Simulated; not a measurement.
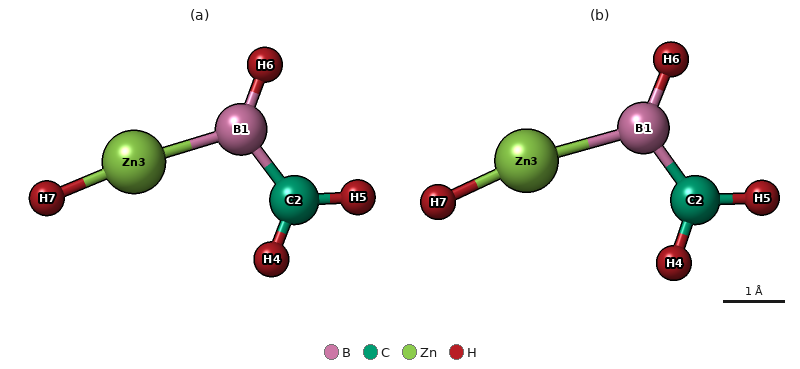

The structure of CH4BZn (charge −1) before (left) and after (right) a relaxation, at one scale.

A ball-and-stick model, seen at a tilt.

All numbers below come from RKS PBE-D4/def2-SVPD.

The input:
```yaml
crystal:
  periodic: [false, false, false]
  atoms:
    - {symbol: B, position_ang: [-0.131038, 0.685254, 0.340570]}
    - {symbol: C, position_ang: [0.125108, 0.367262, -1.069560]}
    - {symbol: Zn, position_ang: [-0.111167, -0.885496, 1.361635]}
    - {symbol: H, position_ang: [0.289458, -0.628251, -1.394434]}
    - {symbol: H, position_ang: [0.163072, 1.089376, -1.844615]}
    - {symbol: H, position_ang: [-0.311688, 1.759012, 0.710584]}
    - {symbol: H, position_ang: [-0.065431, -2.285852, 2.089429]}
basis:
  gaussian: {orbitals: def2-SVPD}
total_charge: -1
hamiltonian: {xc: pbe, dispersion: d4}
relax: {f_tol: 0.03, max_steps: 250}
```

Command:
```bash
dft run in.yaml --threads 2 --pin off --events-out ev --progress --plain --max-ram 4352MiB
```

What changed between the two?

Answer. The largest move after the best rigid fit is that of H7, 0.16 Å. By element the largest moves are H 0.16 Å, Zn 0.12 Å, B 0.05 Å, C 0.02 Å. Among the contacts that change: B1–Zn3 1.874 → 2.030 Å, B1–H6 1.150 → 1.235 Å, Zn3–H7 1.579 → 1.633 Å, C2–H4 1.060 → 1.109 Å. Among the angles between lasting bonds that change: B1–Zn3–H7 174.3° → 170.6°, B1–C2–H4 121.7° → 125.3°, H4–C2–H5 114.2° → 111.2°. The energy falls by 0.362 eV in 4 geometry steps. Largest force component: 2 eV/Å at the start, 0.021 eV/Å at the end. Cost: 15 s on 2 threads of Intel Xeon Platinum 8259CL @ 2.50GHz, on a shared host.
